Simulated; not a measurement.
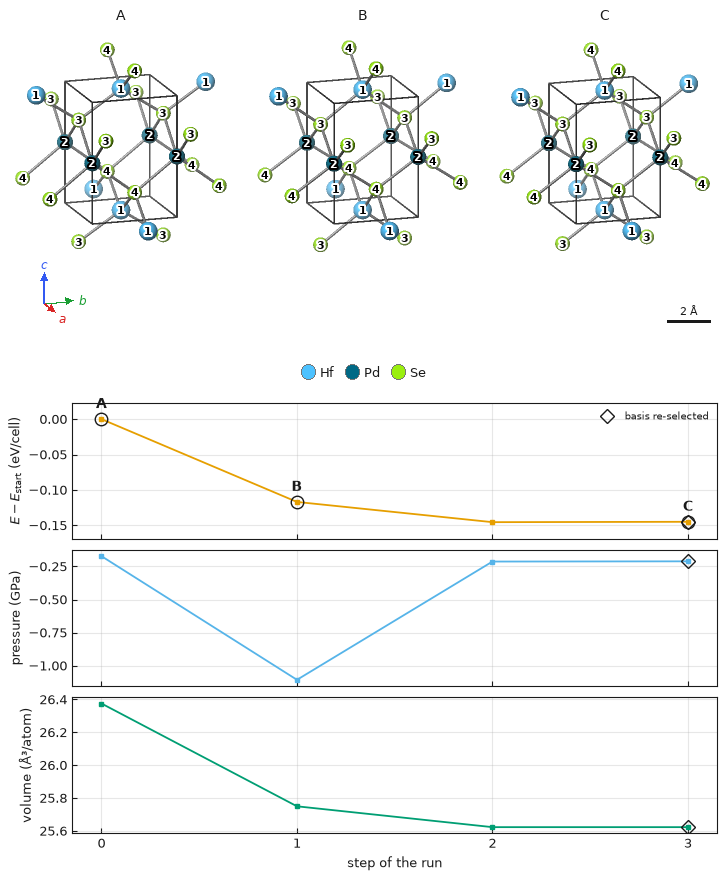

Frames of a relaxation of crystalline HfPdSe2 (a generated structure, set up in P-4m2) (coarse preliminary run), marked on the history of the run. A ball-and-stick model of the cell of the calculation, seen slightly off an axis.

All numbers below come from DFT PBE, scalar-relativistic, plane waves, PAW.

The input:
```yaml
crystal:
  lattice:
    - [4.21269864, 0.0, 0.0]
    - [0.0, 4.21269864, 0.0]
    - [0.0, 0.0, 5.94478713]
  atoms:
    - { symbol: Hf, position: [0.5, 0.5, 0.0] }
    - { symbol: Pd, position: [0.0, 0.0, 0.5] }
    - { symbol: Se, position: [0.5, 0.0, 0.768475] }
    - { symbol: Se, position: [0.0, 0.5, 0.231525] }
basis:
  ecutwfc: 420
kpoints:
  mp_grid: { grid: [4, 4, 4] }
hamiltonian:
  xc: pbe
scf:
  occupations: { method: gaussian, width: 0.1 }
  lower_state_search: "off"
output:
  forces: true
  stress: true
  eigenvalues: true
relax:
  adjacent_minimum: "off"
  f_tol: 0.04
  max_steps: 70
  cell: { stress_tol: 0.4 }
```

Run as
```bash
dft run input.yaml --threads 1 --pin off --max-ram 2560MiB --backend cpu --events-out ev --progress --plain --runs-dir out
```

Describe the path.

Answer. After 2 accepted moves (3 points after the start) the energy has fallen by 0.145 eV per cell of the calculation. Largest force component: 1.1 eV/Å at the start, 0.0099 eV/Å at the end. The pressure goes from −0.17 to −0.21 GPa. The SCF was repeated once at an unchanged geometry on a basis and grid sized afresh for the cell, which shifted the energy by 0.5 meV per cell of the calculation at most. The largest moves relative to the cell, 0.12 Å, are those of Se3 and Se4. Se4 goes along +c. Pd and Hf stay in place. The volume changes by −2.9 %, with a = b 4.213 → 4.187 Å (−0.6 %), c 5.945 → 5.846 Å (−1.7 %). Near-neighbour distances that change, for instance: Pd2–Se3 2.643 → 2.546 Å, Hf1–Se3 2.516 → 2.561 Å. Among the angles between lasting bonds that change: Pd2–Se4–Pd2 105.7° → 110.6°, Se3–Pd2–Se3 105.7° → 110.6°, Se3–Hf1–Se3 113.7° → 109.7°. The space group stays P-4m2 (No. 115). Cost: 41 s on 1 thread of Intel(R) Xeon(R) Processor @ 2.70GHz, on a shared host, peak memory 0.43 GiB. Energy changes below include the shifts from bases selected anew. From step 0 to 1: Se atoms move most (0.17 Å), volume −2.4 %, energy −0.117 eV per cell of the calculation. From step 1 to 3: Se atoms move most (0.05 Å), volume −0.5 %, energy −28.0 meV per cell of the calculation.

```
step  E − E(0), meV/atom  largest force component, eV/Å  pressure, GPa  volume, Å³/atom                      note
   0                0.00                         1.0999          -0.17           26.375                          
   1              -29.23                         0.5309          -1.11           25.750                          
   2              -36.37                         0.0097          -0.21           25.623                          
   3              -36.24                         0.0099          -0.21           25.623  same geometry, new basis
```
